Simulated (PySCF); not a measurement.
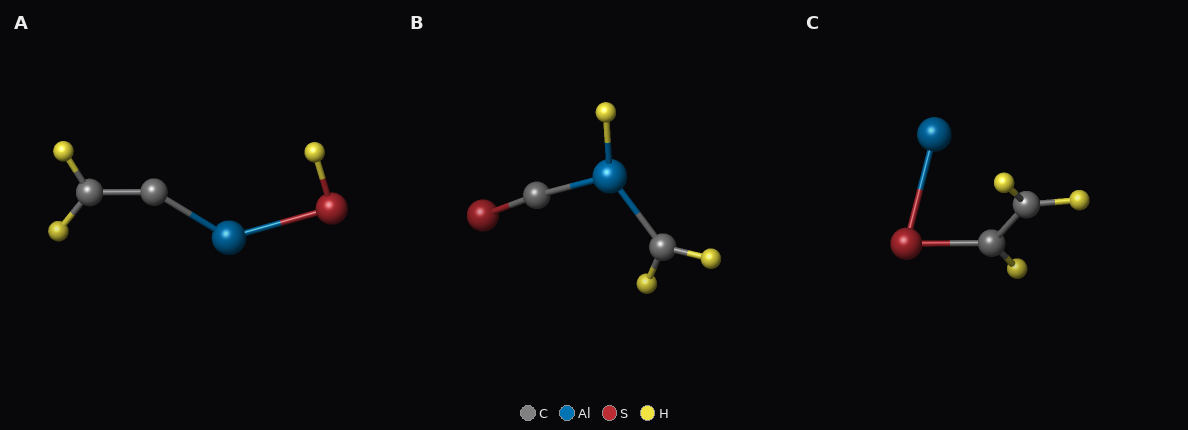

3 stationary structures of one formula. Geometries: PBE0-D4/def2-TZVP. Electronic energies: PBE0-D4/def2-TZVPP (PySCF 2.14.0), without zero-point energy. No frequency run is at hand to confirm each as a minimum. Each is one conformer, not always the lowest.

Which structure is the most stable?

Answer. C is lowest (C1); A lies 44.9 kcal/mol above it (Cs), B lies 79.3 kcal/mol above it (Cs).

Timing: 3 timed runs behind this (PBE0-D4/def2-TZVPP; inputs of 7 atoms) took 8.7 to 12 s of wall time each, on 2 threads of Intel Xeon 6975P-C or Intel Xeon at 2.6 GHz. The hosts were shared with other jobs, which can slow a run.
